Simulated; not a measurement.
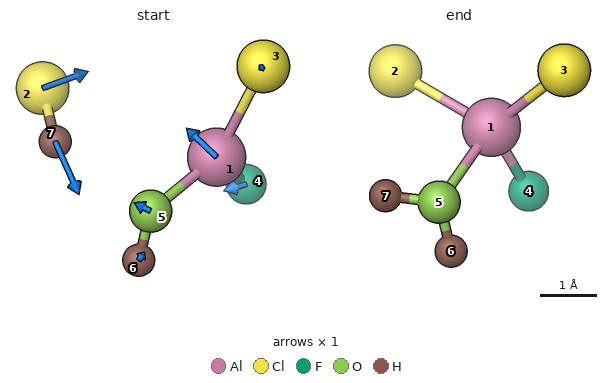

The structure of AlH₂OCl₂F before (left) and after (right) a relaxation, at one scale. The blue arrows give the displacements, at their true length.

A ball-and-stick model, seen face on.

The run was meant to prepare an end point of a later path (reaction) calculation, from a guessed geometry; whether the relaxed structure still is that end point isn't judged here.

All numbers below come from an electronic-structure code, RKS PBE0/def2-SVP. Set-up: no spin polarisation; force threshold 0.03 eV/Å; at most 50 steps.

Describe what moved and what it gained.

The largest move after the best rigid fit is that of H7, 1.17 Å. Largest moves by element: H 1.17 Å, Cl 0.95 Å, Al 0.82 Å, F 0.48 Å, O 0.36 Å. Some distances before and after: Cl2–H7 1.335 → 2.819 Å, Al1–Cl2 3.424 → 2.116 Å, O5–H7 2.205 → 0.970 Å, Al1–O5 1.748 → 1.957 Å. New bonds form, among them: Al1–Cl2 (3.42 → 2.12 Å), O5–H7 (2.20 → 0.97 Å). Bonds break, among them: Cl2–H7 (1.33 → 2.82 Å). Bond angles that change, for instance: F4–Al1–O5 119.3° → 93.1°, Cl3–Al1–O5 119.1° → 107.5°, Al1–O5–H6 119.9° → 108.7°. Over 19 accepted moves (20 points after the start) the energy falls by 35.1 kcal/mol. The largest force component goes from 0.98 to 0.017 eV/Å. The line search rejected the trial step at point 8 of the run, counted from 0. Cost: 56 s on 2 threads of Arm Neoverse V1 (shared host), peak memory 0.19 GiB.

Limits of the set-up: the start holds two separate molecules, 2.2 Å apart at their closest, whose relative position is a soft coordinate and is computed without a dispersion correction.
